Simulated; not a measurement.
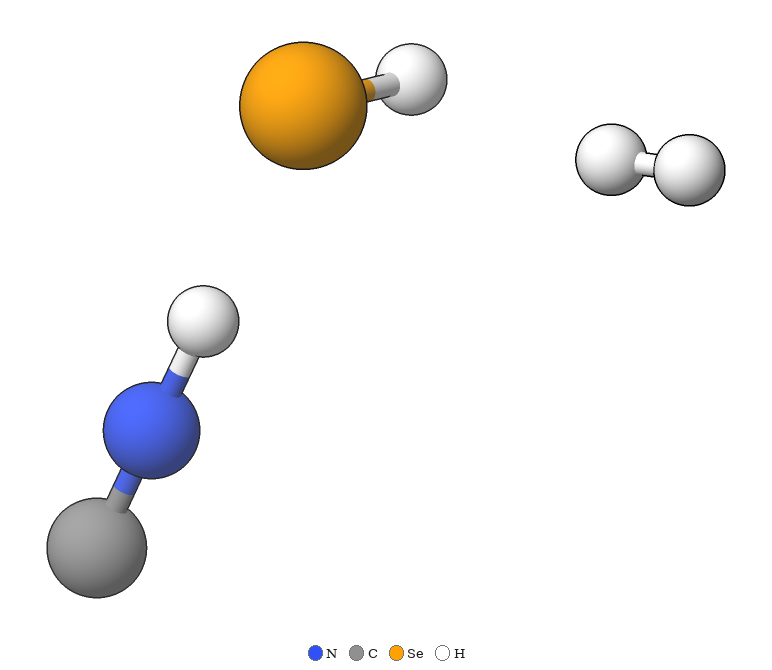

Source: calculation with the program.

Rendered structure (ball-and-stick style).

Charge −1, singlet.

Question: What is the molecular formula?

Answer: CH4NSe(-), 7 atoms: 1 carbon, 4 hydrogen, 1 nitrogen and 1 selenium. Judged by distances it falls into 3 fragments: CHN, HSe, H2.

Question: How many sets of symmetry-equivalent atoms are there?

Answer: 7: 1 N, 1 C, 1 Se, 1 H, 1 H, 1 H, 1 H.

Timing: the PBE0-D4/def2-TZVPD run behind this (7 atoms in its input) needed 2.6 min of wall time on 2 threads of Arm Neoverse V1. The host was shared, so the time is rough. The program was a development build.
